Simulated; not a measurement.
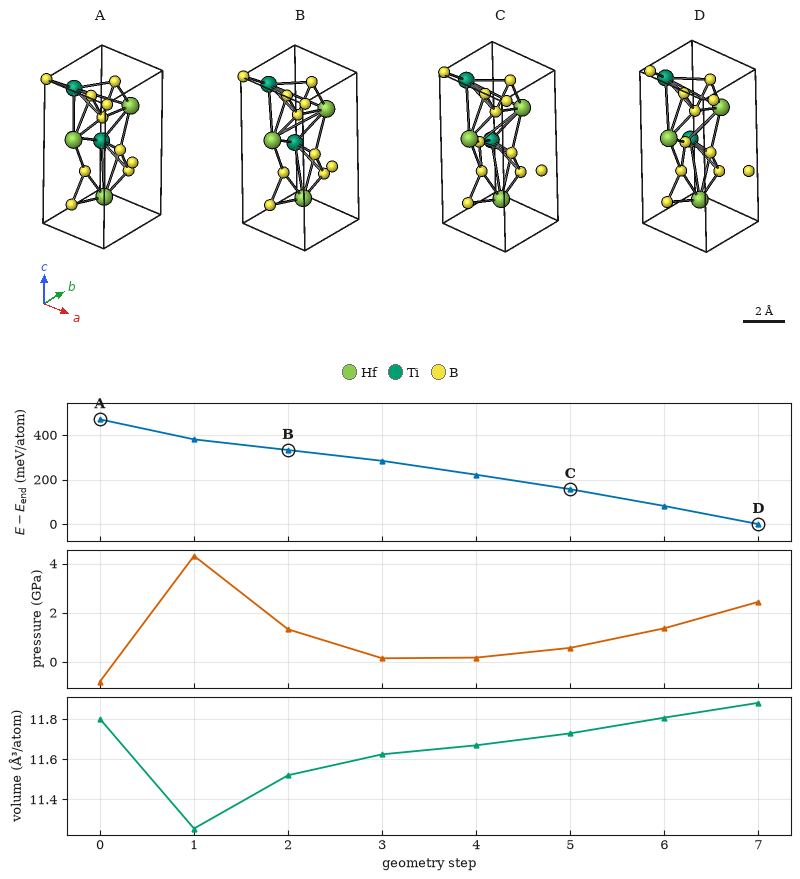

Frames of a relaxation of a crystal of HfTiB4 (a generated structure, set up in P1) (coarse preliminary run), marked on the history of the run. The picture is a ball-and-stick view of the cell of the calculation, seen from a free direction.

Theory: DFT PBE, scalar-relativistic, plane waves, PAW.

Input file:
```yaml
crystal:
  lattice:
    - [-0.0508507927, -0.0895178491, 3.8508906203]
    - [4.6394370738, 0.0432905229, -0.058598631]
    - [0.0749813852, 7.933133219, -0.1786734439]
  atoms:
    - { symbol: Hf, position: [0.5499533176, 0.4837666876, 0.1669547858] }
    - { symbol: Hf, position: [0.4795476048, 0.0036190534, 0.6626673853] }
    - { symbol: Ti, position: [0.0292345772, -0.0142680285, 0.3451205245] }
    - { symbol: Ti, position: [0.0240243769, 0.4928577749, 0.8247429181] }
    - { symbol: B, position: [0.4916381101, 0.815352575, 0.4028657339] }
    - { symbol: B, position: [0.5042515825, 0.2782389375, 0.9087042776] }
    - { symbol: B, position: [0.4682270801, -0.0039871632, 0.2135022188] }
    - { symbol: B, position: [0.4922329242, 0.4943167097, 0.7033296128] }
    - { symbol: B, position: [0.4825902415, 0.2089645698, 0.3975458485] }
    - { symbol: B, position: [0.4777172872, 0.7240391778, 0.8976224705] }
    - { symbol: B, position: [-0.0010771376, 0.4904250759, 0.4820134932] }
    - { symbol: B, position: [0.0016600355, 0.02667463, -0.0050692688] }
basis:
  ecutwfc: 420
kpoints:
  mp_grid: { grid: [6, 6, 4] }
hamiltonian:
  xc: pbe
scf:
  occupations: { method: gaussian, width: 0.2 }
  lower_state_search: "off"
output:
  forces: true
  stress: true
  eigenvalues: true
relax:
  adjacent_minimum: "off"
  f_tol: 0.025
  max_steps: 60
  cell: { stress_tol: 0.25 }
```

Run as
```bash
dft run input.yaml --threads 1 --pin off --max-ram 2560MiB --backend cpu --events-out ev --progress --plain --runs-dir out
```

**Describe the path.**

The run was cut off at its time limit before the relaxation converged, so the last structure is only a point on the way. The energy falls by 470 meV per atom in 7 geometry steps. The largest force component goes from 5.9 to 2.3 eV/Å. Pressure: −0.80 GPa at the start and 2.44 GPa at the end. B11 moves most relative to the cell: 1.17 Å along +a. Largest moves by element: B 1.17 Å, Ti 0.37 Å, Hf 0.26 Å. Cell: a 3.852 → 4.037 Å (+4.8 %), b 4.640 → 4.273 Å (−7.9 %), c 7.935 → 8.319 Å (+4.8 %), α 88.9° → 89.8°, β 92.6° → 96.2°, γ 91.5° → 91.9°. Volume +0.7 %. Among the contacts that change: B5–B11 2.489 → 1.653 Å, B9–B11 2.429 → 1.675 Å, Hf2–B11 3.288 → 2.536 Å, Hf2–B11 (another image) 3.231 → 2.551 Å. New bonds form, among them: B5–B11 (2.49 → 1.65 Å), B9–B11 (2.43 → 1.67 Å), Hf1–B12 (3.23 → 2.58 Å), Hf2–B11 (3.23 → 2.55 Å). Bond angles that change, for instance: Ti3–B11–Ti3 129.3° → 100.2°, Hf2–B8–Hf2 164.1° → 145.7°, Hf2–B8–B6 128.6° → 142.8°. The space group stays P1 (No. 1). Cost: 6.3 min on 1 thread of Intel(R) Xeon(R) 6975P-C (Granite Rapids) (shared host), peak memory 0.81 GiB. From step 0 to 2: B11 moves most (0.21 Å), volume −2.4 %, energy −138 meV per atom. From step 2 to 5: B11 moves most (0.61 Å), volume +1.8 %, energy −176 meV per atom. From step 5 to 7: B atoms move most (0.37 Å), volume +1.3 %, energy −157 meV per atom.

```csv
step,"E − E(0), meV/atom","largest force component, eV/Å","pressure, GPa","volume, Å³/atom"
0,0.00,5.8523,-0.80,11.802
1,-89.95,1.5582,4.31,11.255
2,-137.74,1.4102,1.33,11.521
3,-186.29,2.4289,0.15,11.625
4,-248.67,2.7351,0.18,11.670
5,-313.67,2.1894,0.57,11.730
6,-389.12,2.1889,1.37,11.808
7,-470.41,2.3068,2.44,11.882
```
